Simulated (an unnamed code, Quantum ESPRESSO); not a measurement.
# Evanescent states of KZnF3, cubic perovskite type, lattice constant set to 3.946 Å, part 2 of 4

Aim: how fast states decay in the gap of KZnF3, cubic perovskite type, lattice constant set to 3.946 Å.

Quantum ESPRESSO 7.5; plane-wave DFT, LDA, GBRV ultrasoft pseudopotentials; cross-check by the unnamed code with PAW datasets.

So far. Step 2 (SCF with pw.x): The run needed 9 iterations to bring the estimated error under 1e-09 Ry.

## (3) Complex bands with pwcond.x

Level of this step: complex band structure by pwcond; plane-wave DFT, LDA, GBRV ultrasoft pseudopotentials (Quantum ESPRESSO).

ikind = 0 solves one period of the crystal for all kz, real and complex, at each energy and k across. ewind and epsproj trim the two-dimensional plane-wave basis; nz1 sets the subslabs.

File cbs.in:

```
&inputcond
  outdir = './out'
  prefixl = 'scf'
  band_file = 'cbs'
  ikind = 0
  ewind = 4.0
  epsproj = 1e-05
  nz1 = 7
  energy0 = 7.44
  denergy = -0.24
/
4
  0.00000000 0.00000000 1.00000000
  0.50000000 0.00000000 1.00000000
  0.50000000 0.50000000 1.00000000
  0.25000000 0.00000000 1.00000000
40
```

Launch:

```bash
$ OMP_NUM_THREADS=1 mpirun -n 2 pwcond.x -in cbs.in > cbs.out
```

Output:

```text
[banner, memory and clock lines left out]
Program PWCOND v.7.5 starts

          URL

     ./out/scf.save/

     IMPORTANT: XC functional enforced from input :
     Exchange-correlation= PZ
                           (   1   1   0   0   0   0   0)
     Any further DFT definition will be discarded
     Please, verify this is what you really want

     Reading collected, re-writing distributed wavefunctions

===== INPUT FILE containing the left lead =====

     GEOMETRY:

     lattice parameter (alat)  =       7.4569  a.u.
     the volume                =     414.6368 (a.u.)^3
     the cross section         =      55.6048 (a.u.)^2
     l of the unit cell        =       1.0000 (alat)
     number of atoms/cell      =            5
     number of atomic types    =            3

     crystal axes: (cart. coord. in units of alat)
               a(1) = (  1.0000  0.0000  0.0000 )
               a(2) = (  0.0000  1.0000  0.0000 )
               a(3) = (  0.0000  0.0000  1.0000 )

   Cartesian axes

     site n.     atom                  positions (alat units)
          1        K      tau(  1)=(  0.0000  0.0000  1.0000  )
          2        F      tau(  2)=(  0.5000  0.5000  1.0000  )
          3        Zn     tau(  3)=(  0.5000  0.5000  0.5000  )
          4        F      tau(  4)=(  0.5000  0.0000  0.5000  )
          5        F      tau(  5)=(  0.0000  0.5000  0.5000  )

     nr1s                      =           32
     nr2s                      =           32
     nr3s                      =           32
     nr1sx                     =           32
     nr2sx                     =           32
     nr3sx                     =           32
     nr1                       =           36
     nr2                       =           36
     nr3                       =           36
     nr1x                      =           36
     nr2x                      =           36
     nr3x                      =           36

 _______________________________
  Radii of nonlocal spheres:

     type       ibeta     ang. mom.          radius (alat units)
       K          1         0                    0.2716
       K          2         0                    0.2716
       K          3         1                    0.2716
       K          4         1                    0.2716
       K          5         2                    0.2716
       K          6         2                    0.2716
       F          1         0                    0.1893
       F          2         0                    0.1893
       F          3         1                    0.1893
       F          4         1                    0.1893
       Zn         1         0                    0.2441
       Zn         2         0                    0.2441
       Zn         3         1                    0.2441
       Zn         4         1                    0.2441
       Zn         5         2                    0.2441
       Zn         6         2                    0.2441
----- General information -----

----- Complex band structure calculation -----

     nrx                       =           32
     nry                       =           32
     nz1                       =            7

     energy0               =         7.4E+00
     denergy               =        -2.4E-01
     nenergy               =         40
     ecut2d                =         4.0E+01
     ewind                 =         4.0E+00
     epsproj               =         1.0E-05

     number of k_|| points=    4
                       cryst. coord.
        k(    1) = (   0.0000000   0.0000000), wk =   0.2500000
        k(    2) = (   0.5000000   0.0000000), wk =   0.2500000
        k(    3) = (   0.5000000   0.5000000), wk =   0.2500000
        k(    4) = (   0.2500000   0.0000000), wk =   0.2500000
----- Information about left lead -----

     nocros                   =           26
     noins                    =           34
     norb                     =           86
     norbf                    =           86
     nrz                      =           32

      iorb      type   ibeta   ang. mom.   m       position (alat)
        1        1       1        0        1   taunew(   1)=(  0.0000  0.0000  0.0000)
        2        1       2        0        1   taunew(   2)=(  0.0000  0.0000  0.0000)
        3        1       3        1        1   taunew(   3)=(  0.0000  0.0000  0.0000)
        4        1       3        1        2   taunew(   4)=(  0.0000  0.0000  0.0000)
        5        1       3        1        3   taunew(   5)=(  0.0000  0.0000  0.0000)
        6        1       4        1        1   taunew(   6)=(  0.0000  0.0000  0.0000)
        7        1       4        1        2   taunew(   7)=(  0.0000  0.0000  0.0000)
        8        1       4        1        3   taunew(   8)=(  0.0000  0.0000  0.0000)
        9        1       5        2        1   taunew(   9)=(  0.0000  0.0000  0.0000)
       10        1       5        2        2   taunew(  10)=(  0.0000  0.0000  0.0000)
       11        1       5        2        3   taunew(  11)=(  0.0000  0.0000  0.0000)
       12        1       5        2        4   taunew(  12)=(  0.0000  0.0000  0.0000)
       13        1       5        2        5   taunew(  13)=(  0.0000  0.0000  0.0000)
       14        1       6        2        1   taunew(  14)=(  0.0000  0.0000  0.0000)
       15        1       6        2        2   taunew(  15)=(  0.0000  0.0000  0.0000)
       16        1       6        2        3   taunew(  16)=(  0.0000  0.0000  0.0000)
       17        1       6        2        4   taunew(  17)=(  0.0000  0.0000  0.0000)
       18        1       6        2        5   taunew(  18)=(  0.0000  0.0000  0.0000)
       19        2       1        0        1   taunew(  19)=(  0.5000  0.5000  0.0000)
       20        2       2        0        1   taunew(  20)=(  0.5000  0.5000  0.0000)
       21        2       3        1        1   taunew(  21)=(  0.5000  0.5000  0.0000)
       22        2       3        1        2   taunew(  22)=(  0.5000  0.5000  0.0000)
       23        2       3        1        3   taunew(  23)=(  0.5000  0.5000  0.0000)
       24        2       4        1        1   taunew(  24)=(  0.5000  0.5000  0.0000)
       25        2       4        1        2   taunew(  25)=(  0.5000  0.5000  0.0000)
       26        2       4        1        3   taunew(  26)=(  0.5000  0.5000  0.0000)
       27        3       1        0        1   taunew(  27)=(  0.5000  0.5000  0.5000)
       28        3       2        0        1   taunew(  28)=(  0.5000  0.5000  0.5000)
       29        3       3        1        1   taunew(  29)=(  0.5000  0.5000  0.5000)
       30        3       3        1        2   taunew(  30)=(  0.5000  0.5000  0.5000)
       31        3       3        1        3   taunew(  31)=(  0.5000  0.5000  0.5000)
       32        3       4        1        1   taunew(  32)=(  0.5000  0.5000  0.5000)
       33        3       4        1        2   taunew(  33)=(  0.5000  0.5000  0.5000)
       34        3       4        1        3   taunew(  34)=(  0.5000  0.5000  0.5000)
       35        3       5        2        1   taunew(  35)=(  0.5000  0.5000  0.5000)
       36        3       5        2        2   taunew(  36)=(  0.5000  0.5000  0.5000)
       37        3       5        2        3   taunew(  37)=(  0.5000  0.5000  0.5000)
       38        3       5        2        4   taunew(  38)=(  0.5000  0.5000  0.5000)
       39        3       5        2        5   taunew(  39)=(  0.5000  0.5000  0.5000)
       40        3       6        2        1   taunew(  40)=(  0.5000  0.5000  0.5000)
       41        3       6        2        2   taunew(  41)=(  0.5000  0.5000  0.5000)
       42        3       6        2        3   taunew(  42)=(  0.5000  0.5000  0.5000)
       43        3       6        2        4   taunew(  43)=(  0.5000  0.5000  0.5000)
       44        3       6        2        5   taunew(  44)=(  0.5000  0.5000  0.5000)
       45        2       1        0        1   taunew(  45)=(  0.5000  0.0000  0.5000)
       46        2       2        0        1   taunew(  46)=(  0.5000  0.0000  0.5000)
       47        2       3        1        1   taunew(  47)=(  0.5000  0.0000  0.5000)
       48        2       3        1        2   taunew(  48)=(  0.5000  0.0000  0.5000)
       49        2       3        1        3   taunew(  49)=(  0.5000  0.0000  0.5000)
       50        2       4        1        1   taunew(  50)=(  0.5000  0.0000  0.5000)
       51        2       4        1        2   taunew(  51)=(  0.5000  0.0000  0.5000)
       52        2       4        1        3   taunew(  52)=(  0.5000  0.0000  0.5000)
       53        2       1        0        1   taunew(  53)=(  0.0000  0.5000  0.5000)
       54        2       2        0        1   taunew(  54)=(  0.0000  0.5000  0.5000)
       55        2       3        1        1   taunew(  55)=(  0.0000  0.5000  0.5000)
       56        2       3        1        2   taunew(  56)=(  0.0000  0.5000  0.5000)
       57        2       3        1        3   taunew(  57)=(  0.0000  0.5000  0.5000)
       58        2       4        1        1   taunew(  58)=(  0.0000  0.5000  0.5000)
       59        2       4        1        2   taunew(  59)=(  0.0000  0.5000  0.5000)
       60        2       4        1        3   taunew(  60)=(  0.0000  0.5000  0.5000)
       61        1       1        0        1   taunew(  61)=(  0.0000  0.0000  1.0000)
       62        1       2        0        1   taunew(  62)=(  0.0000  0.0000  1.0000)
       63        1       3        1        1   taunew(  63)=(  0.0000  0.0000  1.0000)
       64        1       3        1        2   taunew(  64)=(  0.0000  0.0000  1.0000)
       65        1       3        1        3   taunew(  65)=(  0.0000  0.0000  1.0000)
       66        1       4        1        1   taunew(  66)=(  0.0000  0.0000  1.0000)
       67        1       4        1        2   taunew(  67)=(  0.0000  0.0000  1.0000)
       68        1       4        1        3   taunew(  68)=(  0.0000  0.0000  1.0000)
       69        1       5        2        1   taunew(  69)=(  0.0000  0.0000  1.0000)
       70        1       5        2        2   taunew(  70)=(  0.0000  0.0000  1.0000)
       71        1       5        2        3   taunew(  71)=(  0.0000  0.0000  1.0000)
       72        1       5        2        4   taunew(  72)=(  0.0000  0.0000  1.0000)
       73        1       5        2        5   taunew(  73)=(  0.0000  0.0000  1.0000)
       74        1       6        2        1   taunew(  74)=(  0.0000  0.0000  1.0000)
       75        1       6        2        2   taunew(  75)=(  0.0000  0.0000  1.0000)
       76        1       6        2        3   taunew(  76)=(  0.0000  0.0000  1.0000)
       77        1       6        2        4   taunew(  77)=(  0.0000  0.0000  1.0000)
       78        1       6        2        5   taunew(  78)=(  0.0000  0.0000  1.0000)
       79        2       1        0        1   taunew(  79)=(  0.5000  0.5000  1.0000)
       80        2       2        0        1   taunew(  80)=(  0.5000  0.5000  1.0000)
       81        2       3        1        1   taunew(  81)=(  0.5000  0.5000  1.0000)
       82        2       3        1        2   taunew(  82)=(  0.5000  0.5000  1.0000)
       83        2       3        1        3   taunew(  83)=(  0.5000  0.5000  1.0000)
       84        2       4        1        1   taunew(  84)=(  0.5000  0.5000  1.0000)
       85        2       4        1        2   taunew(  85)=(  0.5000  0.5000  1.0000)
       86        2       4        1        3   taunew(  86)=(  0.5000  0.5000  1.0000)
 ngper, shell number =          177          27
 ngper, n2d =          177         121
---  E-Ef =    7.4400000  k =    0.0000000   0.0000000
---  ie =          1  ik =          1
 Nchannels of the left tip =            0
 Right moving states:
   k1(2pi/a)   k2(2pi/a)   E-Ef (eV)
 Left moving states:
   k1(2pi/a)   k2(2pi/a)   E-Ef (eV)

---  E-Ef =    7.2000000  k =    0.0000000   0.0000000
---  ie =          2  ik =          1
 Nchannels of the left tip =            0
 Right moving states:
   k1(2pi/a)   k2(2pi/a)   E-Ef (eV)
 Left moving states:
   k1(2pi/a)   k2(2pi/a)   E-Ef (eV)
[... further energies and points left out ...]
---  E-Ef =   -1.6800000  k =    0.2500000   0.0000000
---  ie =         39  ik =          4
 Nchannels of the left tip =            1
 Right moving states:
   k1(2pi/a)   k2(2pi/a)   E-Ef (eV)
   0.1133276  -0.0000000  -1.6800000
 Left moving states:
   k1(2pi/a)   k2(2pi/a)   E-Ef (eV)
  -0.1133276  -0.0000000  -1.6800000

---  E-Ef =   -1.9200000  k =    0.2500000   0.0000000
---  ie =         40  ik =          4
 Nchannels of the left tip =            1
 Right moving states:
   k1(2pi/a)   k2(2pi/a)   E-Ef (eV)
   0.0424506  -0.0000000  -1.9200000
 Left moving states:
   k1(2pi/a)   k2(2pi/a)   E-Ef (eV)
  -0.0424507  -0.0000000  -1.9200000

Note: The following floating-point exceptions are signalling: IEEE_UNDERFLOW_FLAG IEEE_DENORMAL
Note: The following floating-point exceptions are signalling: IEEE_UNDERFLOW_FLAG IEEE_DENORMAL
```

This step gave:

```
peak of the smallest κ at the zone centre : 0.516 Å⁻¹
energy of the peak at the zone centre     : -0.24 eV
peak of the smallest κ at (1/2, 0)        : 0.845 Å⁻¹
peak of the smallest κ at (1/4, 0)        : 0.797 Å⁻¹
```

K across = (0, 0) in the cell's reciprocal vectors; values within 0.0025 1/Å of each other count once, columns are sorted by size at each energy, a dash where no further value was kept. Table of Im kz of the slowest decaying states by energy, zero at the highest filled level of the SCF mesh:

```
energy (eV)  decay 1 (Å⁻¹)  decay 2 (Å⁻¹)  decay 3 (Å⁻¹)
      -1.92          0.233          0.384          0.569
      -1.20           0.47          0.484          0.682
      -0.48          0.514          0.751          0.771
       0.00          0.515          0.796          0.926
       0.24          0.512          0.804          0.966
       0.96          0.487          0.818          0.953
       1.68          0.443          0.819          0.903
       2.40          0.377          0.809          0.853
       3.12          0.276           0.79          0.803
       3.84          0.752          0.762          0.946
       4.56          0.697          0.724          0.893
       5.28          0.635          0.675          0.837
       6.00          0.562          0.611          0.777
       6.72          0.473          0.524          0.707
       7.44           0.12           0.35          0.393
```

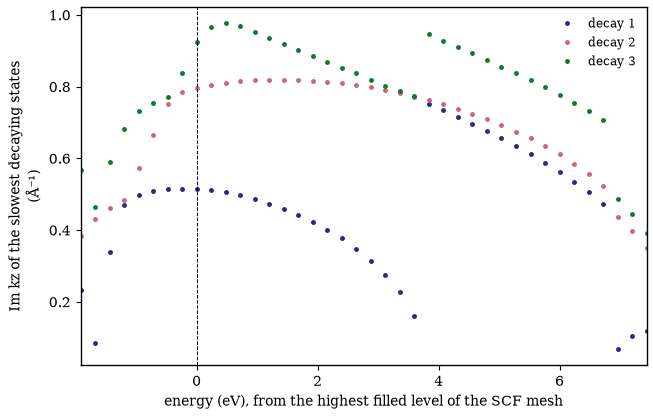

Im kz of the slowest decaying states against energy.

K across = (0, 0) in the cell's reciprocal vectors. The Re kz of states that move upwards, channel 1 by energy, zero at the highest filled level of the SCF mesh:

| energy (eV) | Re kz of states that move upwards, channel 1 (Å⁻¹) |
| --- | --- |
| -1.92 | 0.458 |
| -1.44 | - |
| -0.72 | - |
| -0.24 | - |
| 0.00 | - |
| 0.24 | - |
| 0.72 | - |
| 1.44 | - |
| 1.92 | - |
| 2.40 | - |
| 3.12 | - |
| 3.60 | - |
| 4.08 | 0.173 |
| 4.80 | 0.354 |
| 5.28 | 0.446 |
| 5.76 | 0.531 |
| 6.24 | 0.618 |
| 6.96 | - |
| 7.44 | - |

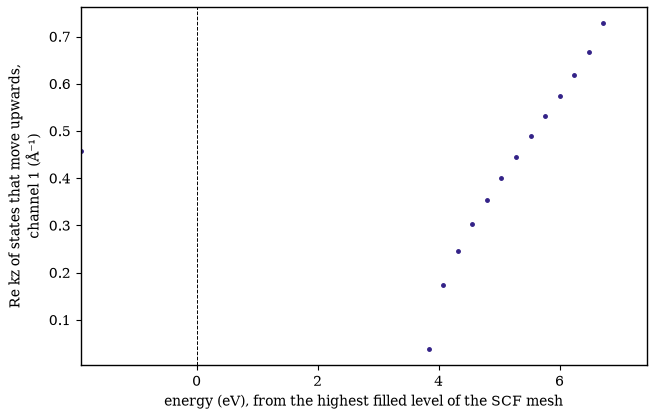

Re kz of states that move upwards, channel 1 against energy.

K across = (1/2, 0) in the cell's reciprocal vectors; values within 0.0025 1/Å of each other count once, columns are sorted by size at each energy, a dash where no further value was kept. The Im kz of the slowest decaying states by energy, zero at the highest filled level of the SCF mesh:

| energy (eV) | decay 1 (Å⁻¹) | decay 2 (Å⁻¹) | decay 3 (Å⁻¹) |
| --- | --- | --- | --- |
| -1.92 | 0.145 | 0.333 | 0.345 |
| -1.20 | 0.479 | 0.722 | 0.768 |
| -0.48 | 0.628 | 0.87 | 0.892 |
| 0.00 | 0.696 | 0.901 | 0.948 |
| 0.24 | 0.216 | 0.724 | 0.91 |
| 0.96 | 0.428 | 0.792 | 0.921 |
| 1.68 | 0.565 | 0.842 | 0.914 |
| 2.40 | 0.687 | 0.88 | 0.892 |
| 3.12 | 0.827 | 0.859 | 0.907 |
| 3.84 | 0.815 | 0.926 | 1.03 |
| 4.56 | 0.76 | 0.869 | 0.938 |
| 5.28 | 0.677 | 0.694 | 0.915 |
| 6.00 | 0.48 | 0.614 | 0.841 |
| 6.72 | 0.178 | 0.513 | 0.755 |
| 7.44 | 0.371 | 0.65 | 0.859 |

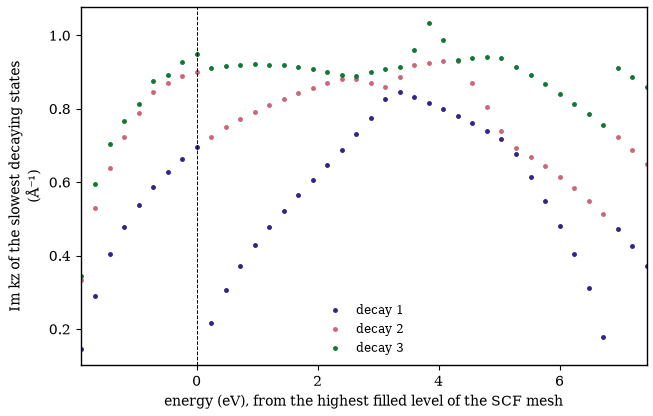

Im kz of the slowest decaying states against energy.

K across = (1/2, 1/2) in the cell's reciprocal vectors; values within 0.0025 1/Å of each other count once, columns are sorted by size at each energy, a dash where no further value was kept. Table of Im kz of the slowest decaying states by energy, zero at the highest filled level of the SCF mesh:

| energy (eV) | decay 1 (Å⁻¹) | decay 2 (Å⁻¹) | decay 3 (Å⁻¹) |
| --- | --- | --- | --- |
| -1.92 | 0.405 | 0.633 | 1.42 |
| -1.20 | 0.431 | 0.687 | 1.02 |
| -0.48 | 0.566 | 0.801 | 1.14 |
| 0.00 | 0.622 | 0.785 | 0.853 |
| 0.24 | 0.177 | 0.644 | 0.875 |
| 0.96 | 0.344 | 0.692 | 0.93 |
| 1.68 | 0.441 | 0.72 | 0.973 |
| 2.40 | 0.511 | 0.731 | 1.01 |
| 3.12 | 0.563 | 0.728 | 1.03 |
| 3.84 | 0.604 | 0.712 | 1.05 |
| 4.56 | 0.632 | 0.682 | 1.05 |
| 5.28 | 0.637 | 0.649 | 0.979 |
| 6.00 | 0.574 | 0.649 | 0.892 |
| 6.72 | 0.485 | 0.624 | 0.801 |
| 7.44 | 0.352 | 0.548 | 0.702 |

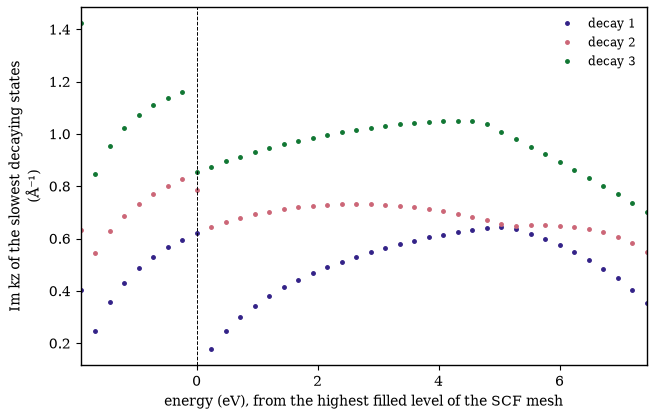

Im kz of the slowest decaying states against energy.

K across = (1/4, 0) in the cell's reciprocal vectors; values within 0.0025 1/Å of each other count once, columns are sorted by size at each energy, a dash where no further value was kept. Table of Im kz of the slowest decaying states by energy, zero at the highest filled level of the SCF mesh:

```csv
energy (eV),decay 1 (Å⁻¹),decay 2 (Å⁻¹),decay 3 (Å⁻¹)
-1.92,0.185,0.309,0.55
-1.20,0.502,0.704,0.748
-0.48,0.282,0.625,0.813
0.00,0.532,0.64,0.83
0.24,0.636,0.833,0.929
0.96,0.76,0.82,0.959
1.68,0.765,0.87,0.968
2.40,0.672,0.903,0.982
3.12,0.565,0.854,1.03
3.84,0.444,0.807,0.98
4.56,0.28,0.754,0.913
5.28,0.693,0.845,0.974
6.00,0.622,0.771,0.949
6.72,0.538,0.683,0.92
7.44,0.053,0.431,0.568
```

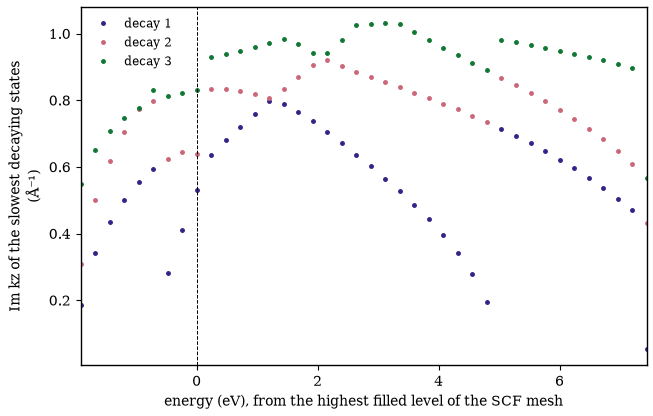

Im kz of the slowest decaying states against energy.

(Continued in part 3 of 4.)

[Logs are printed without paths, hosts, clocks, repeated set-up lines and the standing remarks that a program may print on its own settings, such as how far it seeks lower states.]

[Hosts, paths, dates, database ids (printed as entryN), source tags and the programs' standing remarks are cut or masked in the printed files.]

[Maps of the electrostatic potential energy from the unnamed code leave out the sawtooth potential of an applied field or a dipole correction, so their vacuum need not be flat; planar profiles and work functions include it.]
